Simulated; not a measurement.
# Run report: TaCr3, geometry relaxation (part 1 of 2)

The run: geometry relaxation of TaCr3 (8 atoms in the cell). Method and program: DFT PBE, scalar-relativistic, plane waves, PAW, no spin polarisation.

The structure was made by swapping elements on the sites of another compound; it need not be a known phase. It belongs to a series of runs on one base structure; here: A15 type (Pm-3n, No. 223). Figures and captions count atoms from 1; the log counts them from 0 in places.

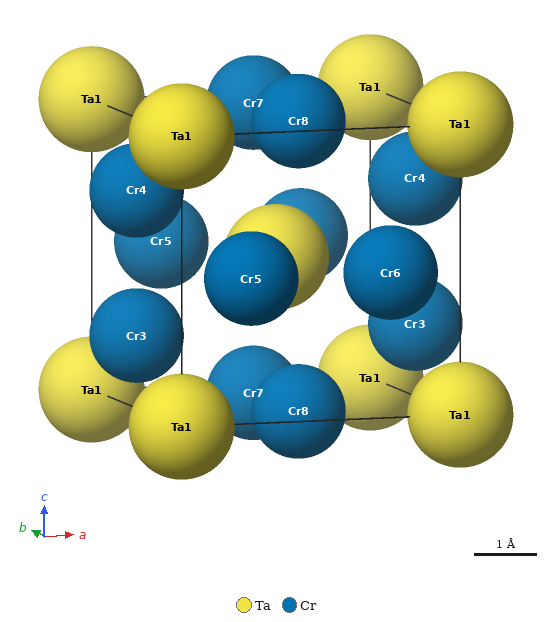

*The starting structure (spheres-only view of the cell of the calculation, seen slightly off an axis; atoms are numbered from 1 in the order of the input).*

**Input**
```yaml
crystal:
  lattice:
    - [4.7543793047, 0.0, 0.0]
    - [0.0, 4.7543793047, 0.0]
    - [0.0, 0.0, 4.7543793047]
  atoms:
    - { symbol: Ta, position: [0.0, 0.0, 0.0] }
    - { symbol: Ta, position: [0.5, 0.5, 0.5] }
    - { symbol: Cr, position: [0.0, 0.5, 0.25] }
    - { symbol: Cr, position: [0.0, 0.5, 0.75] }
    - { symbol: Cr, position: [0.25, 0.0, 0.5] }
    - { symbol: Cr, position: [0.75, 0.0, 0.5] }
    - { symbol: Cr, position: [0.5, 0.75, 0.0] }
    - { symbol: Cr, position: [0.5, 0.25, 0.0] }
basis:
  ecutwfc: 420
kpoints:
  mp_grid: { grid: [8, 8, 8] }
hamiltonian:
  xc: pbe
scf:
  occupations: { method: gaussian, width: 0.1 }
output:
  forces: true
  stress: true
  eigenvalues: true
relax:
  adjacent_minimum: "off"
  f_tol: 0.01
  max_steps: 80
  cell: { stress_tol: 0.05 }
```

Hardware: 1 thread of Intel Xeon (Sapphire Rapids), 176 GiB of memory available, shared host.

Launch command:
```bash
dft run input.yaml --threads 1 --pin off --max-ram 2560MiB --backend cpu --events-out ev --progress --plain --runs-dir out
```

**The program's output**
```
Engine: dft, x86_64-unknown-linux-gnu
Pseudopotentials: kind: paw
Pseudopotential: Ta, paw, valence charge 13, recommended cutoff 420 eV (normal), Ta.paw
Pseudopotential: Cr, paw, valence charge 14, recommended cutoff 420 eV (normal), Cr.paw
Functional definition: PBE
  parameter kappa = 0.804
  parameter beta = 0.06672455060314922
  exchange = pbe_x(kappa = kappa, mu = beta*pi^2/3)
  correlation = pbe_c(beta = beta)
Crystal: 8 atoms, lattice volume = 107.469 Å³
Basis set: ecut = 420 eV, 2103 PW (Γ), exchange–correlation on 64×64×64 points (8 copies of the dense FFT grid, shifted against one another)
Bands: 66, of which v1, the nominal top of the filled ones, is band 55 counted from 1 (54 counted from 0)
Symmetry: 48 space group operations
Space group: Pm-3n (ITA 223), of the structure as read, at distance tolerance 4.8e-5 Å
k-points: 35 of 512
Non-local potential: Ta, projectors of the file, l = 0: 3, l = 1: 2, l = 2: 2, l = 3: 1
Non-local potential: Cr, projectors of the file, l = 0: 3, l = 1: 2, l = 2: 3, l = 3: 1
PAW form: soft (Blöchl's): semilocal exchange-correlation on the pseudo side does not see the compensation charge
PAW one-centre angular grid: Ta, 590 points (default); XC on 64 Gauss nodes
PAW one-centre angular grid: Cr, 590 points (default); XC on 64 Gauss nodes
Initial density: superposition of atomic densities (neutral atoms: chi_scale 0, normalization atom), corrected by the library's trained network
Initial wavefunctions: pseudopotential atomic-orbital guess
Functional: x = pbe(κ = 0.804, μ = 0.2195149727645171), c = pbe(β = 0.06672455060314922)
SCF iter   1: F=—  HF=-40129.063456 eV  |F-HF|=—  |Δ(HF+E_count)|=         —  Δρ=8.16e-3  dr2=6.12e-2  ethr=1.77e-3  ⟨swp⟩=4.8  Hψ=7606  notcnv=0
preconditioner: auto → Kerker (q_TF=auto, 2.739 Å⁻¹)  [metal: Δε(μ)=0.024 eV  Ē_g=3.205 eV  σ=0.100 eV  W_gap=0.14  n_scr=32 (ndim 8)  ℏωp=24.3 eV  f_vac=0.000  D(μ)=8.13/eV (n_scr^D=80)]
SCF iter   2: F=—  HF=-40129.058536 eV  |F-HF|=—  |Δ(HF+E_count)|=   4.92e-3  Δρ=2.84e-3  dr2=3.53e-3  ethr=5.57e-5  ⟨swp⟩=2.0  Hψ=3278  notcnv=0  defer=23
SCF iter   3: F=—  HF=-40129.058639 eV  |F-HF|=—  |Δ(HF+E_count)|=   1.03e-4  Δρ=1.36e-3  dr2=1.02e-3  ethr=3.21e-6  ⟨swp⟩=1.1  Hψ=2195  notcnv=0  defer=23
SCF iter   4: F=—  HF=-40129.058655 eV  |F-HF|=—  |Δ(HF+E_count)|=   1.55e-5  Δρ=3.16e-4  dr2=1.05e-4  ethr=9.28e-7  ⟨swp⟩=2.0  Hψ=2947  notcnv=0  defer=23
SCF iter   5: F=—  HF=-40129.058642 eV  |F-HF|=—  |Δ(HF+E_count)|=   1.32e-5  Δρ=4.92e-5  dr2=1.38e-6  ethr=9.50e-8  ⟨swp⟩=2.0  Hψ=2947  notcnv=0  defer=23
SCF iter   6: F=—  HF=-40129.058935 eV  |F-HF|=—  |Δ(HF+E_count)|=   2.93e-4  Δρ=2.13e-5  dr2=4.71e-7  ethr=9.09e-11  ⟨swp⟩=9.7  Hψ=10082  notcnv=0
SCF iter   7: F=-40129.058935 eV  HF=-40129.058935 eV  |F-HF|=3.57e-9  |Δ(HF+E_count)|=   2.93e-8  Δρ=3.41e-6  dr2=8.46e-9  ethr=9.09e-11  ⟨swp⟩=3.1  Hψ=8160  notcnv=0
SCF 1 converged in 7 iterations: F = -40129.058935 eV  dr2 = 8.46e-9
  greatest PAW one-centre occupation: 1.000 electrons in one spin orbital (limit 2), on the Cr atom at site 7 (counted from 0), in its partial waves of l = 0
relax step   1: F+E_penalty+E_count = -40129.05893501 eV  Δ(F+E_penalty+E_count) = +0.000e0 eV  max|allowed force component| = 4.048e-17 eV/Å  Δτ_max = 0.0000 Å  P = +3.089 GPa  Ω = 107.469 Å³  (7 SCF iters, dr2 threshold 1.00e-7 eV, accepted)
Crystal: 8 atoms, lattice volume = 109.477 Å³
Initial density: handed on by an earlier stage of this run
Initial wavefunctions: those handed on with the density
iter 1 solved again at ethr=5.53e-5 eV; its pass at ethr=3.10e-3 eV (dr2=6.09e-2 eV) is discarded
SCF iter   1: F=—  HF=-40129.076888 eV  |F-HF|=—  |Δ(HF+E_count)|=         —  Δρ=6.11e-3  dr2=6.15e-2  ethr=5.53e-5  ⟨swp⟩=1.1  Hψ=9793  notcnv=0
preconditioner: auto → Kerker (q_TF=auto, 2.730 Å⁻¹)  [metal: Δε(μ)=0.007 eV  Ē_g=3.101 eV  σ=0.100 eV  W_gap=0.04  n_scr=32 (ndim 8)  ℏωp=24.1 eV  f_vac=0.000  D(μ)=8.32/eV (n_scr^D=80)]
SCF iter   2: F=—  HF=-40129.069979 eV  |F-HF|=—  |Δ(HF+E_count)|=   6.91e-3  Δρ=1.21e-3  dr2=9.97e-4  ethr=5.53e-5  ⟨swp⟩=2.0  Hψ=3041  notcnv=0
SCF iter   3: F=—  HF=-40129.069832 eV  |F-HF|=—  |Δ(HF+E_count)|=   1.47e-4  Δρ=6.03e-4  dr2=3.74e-4  ethr=9.06e-7  ⟨swp⟩=2.0  Hψ=3099  notcnv=0
SCF iter   4: F=—  HF=-40129.070109 eV  |F-HF|=—  |Δ(HF+E_count)|=   2.77e-4  Δρ=2.07e-4  dr2=2.96e-5  ethr=3.40e-7  ⟨swp⟩=2.0  Hψ=3122  notcnv=0
iter 5 did not close the SCF: its close was put off for the readings that it lacked (scf_convergence_deferred on its scf_iter line)
SCF iter   5: F=-40129.070110 eV  HF=-40129.070110 eV  |F-HF|=3.80e-8  |Δ(HF+E_count)|=   1.17e-6  Δρ=2.04e-5  dr2=3.31e-7  ethr=2.69e-8  ⟨swp⟩=2.0  Hψ=3033  notcnv=0
SCF iter   6: F=-40129.070110 eV  HF=-40129.070110 eV  |F-HF|=1.03e-7  |Δ(HF+E_count)|=   7.91e-8  Δρ=1.07e-5  dr2=1.41e-7  ethr=3.01e-10  ⟨swp⟩=3.4  Hψ=9622  notcnv=0
SCF 2 converged in 6 iterations: F = -40129.070110 eV  dr2 = 1.41e-7
relax step   2: F+E_penalty+E_count = -40129.07011024 eV  Δ(F+E_penalty+E_count) = -1.118e-2 eV  max|allowed force component| = 8.413e-17 eV/Å  Δτ_max = 0.0000 Å  P = -1.086 GPa  Ω = 109.477 Å³  energy of the carried Pulay correction = -9.865e-4 eV  (6 SCF iters, dr2 threshold 8.00e-7 eV, accepted)
Crystal: 8 atoms, lattice volume = 108.948 Å³
iter 1 solved again at ethr=3.58e-6 eV; its pass at ethr=3.10e-3 eV (dr2=3.94e-3 eV) is discarded
SCF iter   1: F=—  HF=-40129.072440 eV  |F-HF|=—  |Δ(HF+E_count)|=         —  Δρ=1.58e-3  dr2=4.11e-3  ethr=3.58e-6  ⟨swp⟩=1.3  Hψ=7997  notcnv=0
preconditioner: auto → Kerker (q_TF=auto, 2.733 Å⁻¹)  [metal: Δε(μ)=0.024 eV  Ē_g=3.141 eV  σ=0.100 eV  W_gap=0.13  n_scr=32 (ndim 8)  ℏωp=24.1 eV  f_vac=0.000  D(μ)=8.28/eV (n_scr^D=80)]
SCF iter   2: F=—  HF=-40129.071973 eV  |F-HF|=—  |Δ(HF+E_count)|=   4.67e-4  Δρ=3.08e-4  dr2=6.28e-5  ethr=3.58e-6  ⟨swp⟩=2.0  Hψ=3043  notcnv=0
SCF iter   3: F=—  HF=-40129.072202 eV  |F-HF|=—  |Δ(HF+E_count)|=   2.29e-4  Δρ=1.54e-4  dr2=2.34e-5  ethr=5.71e-8  ⟨swp⟩=2.0  Hψ=3099  notcnv=0
SCF iter   4: F=—  HF=-40129.072205 eV  |F-HF|=—  |Δ(HF+E_count)|=   3.80e-6  Δρ=5.43e-5  dr2=2.02e-6  ethr=2.13e-8  ⟨swp⟩=2.0  Hψ=3124  notcnv=0
iter 5 did not close the SCF: its close was put off for the readings that it lacked (scf_convergence_deferred on its scf_iter line)
SCF iter   5: F=-40129.072206 eV  HF=-40129.072206 eV  |F-HF|=3.93e-9  |Δ(HF+E_count)|=   7.68e-8  Δρ=5.40e-6  dr2=2.22e-8  ethr=1.84e-9  ⟨swp⟩=2.0  Hψ=3030  notcnv=0
SCF iter   6: F=-40129.072206 eV  HF=-40129.072206 eV  |F-HF|=7.20e-9  |Δ(HF+E_count)|=   4.39e-9  Δρ=3.05e-6  dr2=1.09e-8  ethr=2.02e-11  ⟨swp⟩=2.4  Hψ=6754  notcnv=0
SCF 3 converged in 6 iterations: F = -40129.072206 eV  dr2 = 1.09e-8
relax step   3: F+E_penalty+E_count = -40129.07220556 eV  Δ(F+E_penalty+E_count) = -2.095e-3 eV  max|allowed force component| = 1.133e-16 eV/Å  Δτ_max = 0.0000 Å  P = -0.022 GPa  Ω = 108.948 Å³  energy of the carried Pulay correction = -7.282e-4 eV  (6 SCF iters, dr2 threshold 8.00e-7 eV, accepted)
Initial wavefunctions: pseudopotential atomic-orbital guess (no wavefunctions were taken with the density)
iter 1 solved again at ethr=1.84e-7 eV; its pass at ethr=3.10e-3 eV (dr2=2.03e-4 eV) is discarded
SCF iter   1: F=—  HF=-40129.072660 eV  |F-HF|=—  |Δ(HF+E_count)|=         —  Δρ=2.16e-4  dr2=1.13e-6  ethr=1.84e-7  ⟨swp⟩=3.1  Hψ=13367  notcnv=0
preconditioner: auto → Kerker (q_TF=auto, 2.733 Å⁻¹)  [metal: Δε(μ)=0.020 eV  Ē_g=3.136 eV  σ=0.100 eV  W_gap=0.11  n_scr=32 (ndim 8)  ℏωp=24.1 eV  f_vac=0.000  D(μ)=8.28/eV (n_scr^D=80)]
SCF iter   2: F=—  HF=-40129.072958 eV  |F-HF|=—  |Δ(HF+E_count)|=   2.99e-4  Δρ=1.10e-4  dr2=2.87e-7  ethr=1.03e-9  ⟨swp⟩=1.9  Hψ=2556  notcnv=0
SCF iter   3: F=—  HF=-40129.072982 eV  |F-HF|=—  |Δ(HF+E_count)|=   2.33e-5  Δρ=6.82e-6  dr2=3.50e-8  ethr=2.61e-10  ⟨swp⟩=1.6  Hψ=2663  notcnv=0
SCF iter   4: F=—  HF=-40129.072982 eV  |F-HF|=—  |Δ(HF+E_count)|=   2.33e-8  Δρ=6.40e-7  dr2=1.93e-10  ethr=3.18e-11  ⟨swp⟩=2.0  Hψ=3053  notcnv=0
iter 5 did not close the SCF: its close was put off for the readings that it lacked (scf_convergence_deferred on its scf_iter line)
SCF iter   5: F=-40129.072982 eV  HF=-40129.072982 eV  |F-HF|=7.28e-12  |Δ(HF+E_count)|=  1.24e-10  Δρ=1.79e-7  dr2=2.25e-11  ethr=1.00e-12  ⟨swp⟩=1.2  Hψ=2339  notcnv=0
iter 6 did not close the SCF: its close was put off for the readings that it lacked (scf_convergence_deferred on its scf_iter line)
SCF iter   6: F=-40129.072982 eV  HF=-40129.072982 eV  |F-HF|=1.46e-11  |Δ(HF+E_count)|=  7.28e-12  Δρ=6.75e-8  dr2=4.44e-12  ethr=1.00e-12  ⟨swp⟩=1.0  Hψ=2310  notcnv=0
iter 7 did not close the SCF: its close was put off for the readings that it lacked (scf_convergence_deferred on its scf_iter line)
SCF iter   7: F=-40129.072982 eV  HF=-40129.072982 eV  |F-HF|=2.18e-11  |Δ(HF+E_count)|=  1.46e-11  Δρ=1.42e-8  dr2=9.20e-14  ethr=1.00e-12  ⟨swp⟩=1.0  Hψ=2310  notcnv=0
iter 8 did not close the SCF: its close was put off for the readings that it lacked (scf_convergence_deferred on its scf_iter line)
SCF iter   8: F=-40129.072982 eV  HF=-40129.072982 eV  |F-HF|=0.00e0  |Δ(HF+E_count)|=  1.46e-11  Δρ=3.94e-9  dr2=1.85e-14  ethr=1.00e-12  ⟨swp⟩=1.0  Hψ=2310  notcnv=0
SCF iter   9: F=-40129.072982 eV  HF=-40129.072982 eV  |F-HF|=0.00e0  |Δ(HF+E_count)|=    0.00e0  Δρ=5.98e-10  dr2=2.18e-16  ethr=1.00e-12  ⟨swp⟩=1.1  Hψ=4789  notcnv=0
SCF 4 converged in 9 iterations: F = -40129.072982 eV  dr2 = 2.18e-16
relax step   4: F+E_penalty+E_count = -40129.07298176 eV  Δ(F+E_penalty+E_count) = -7.762e-4 eV  max|allowed force component| = 1.151e-16 eV/Å  Δτ_max = 0.0000 Å  P = -0.016 GPa  Ω = 108.948 Å³  stress off target by 1.59e-2 GPa  SCF on the basis re-selected at this cell (its energy is not comparable with the rows above)  (9 SCF iters)
```

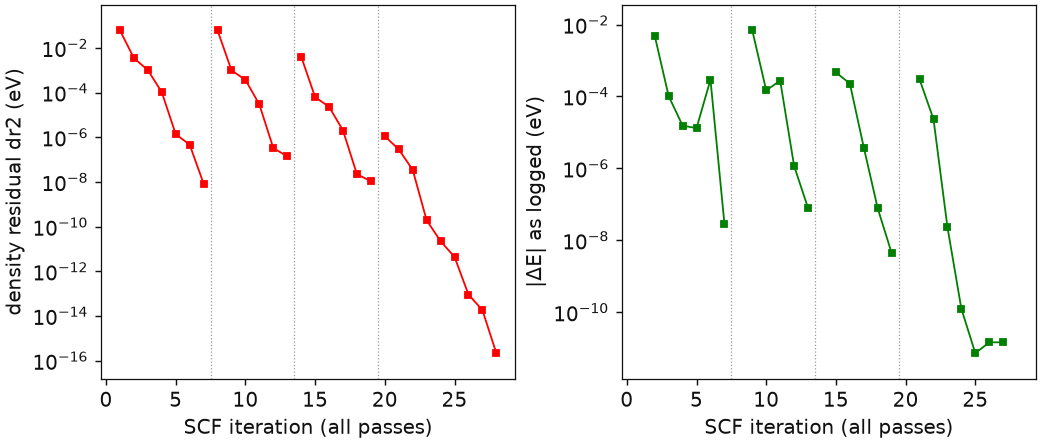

*Convergence of the self-consistent field: density residual dr2 and size of the energy change against the SCF iteration. The dotted lines part the SCF passes of the relaxation: geometry steps, rejected trials and re-solves on a re-selected basis.*

The passes take 7, 6, 6 and 9 iterations.

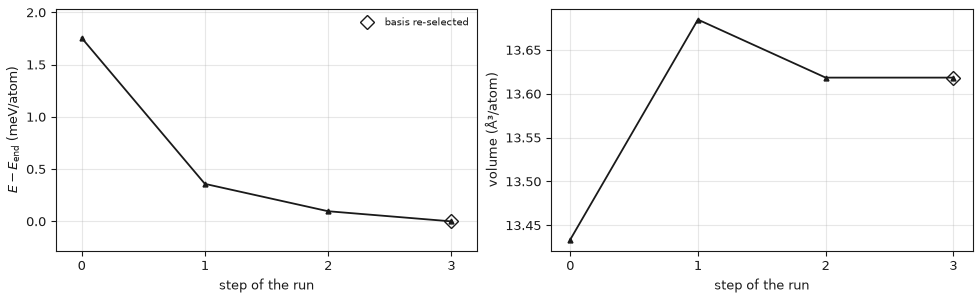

*Progress of the relaxation, step by step (the first geometry is step 0 here and step 1 in the log).*

The energy falls by 1.7 meV per atom in 2 geometry steps. All forces vanish by symmetry, so only the cell relaxes. The pressure goes from 3.09 to −0.02 GPa. No atom moves by more than 0.005 Å relative to the cell. The volume changes by +1.4 %, with a = b = c 4.754 → 4.776 Å (+0.5 %). Among the contacts that change: Ta1–Cr3 2.658 → 2.670 Å, Cr3–Cr4 2.377 → 2.388 Å. The space group stays Pm-3n (No. 223). A last SCF at the same geometry on a re-selected plane-wave basis shifts the energy by −0.1 meV per atom. (Atoms are counted from 1 in the order of the input.)

Run time: the PBE cell relaxation behind this (8 atoms in its input) took 62 s of wall time on one thread of Intel Xeon Platinum 8488C (Sapphire Rapids). The machine was shared, and the program was a development build.
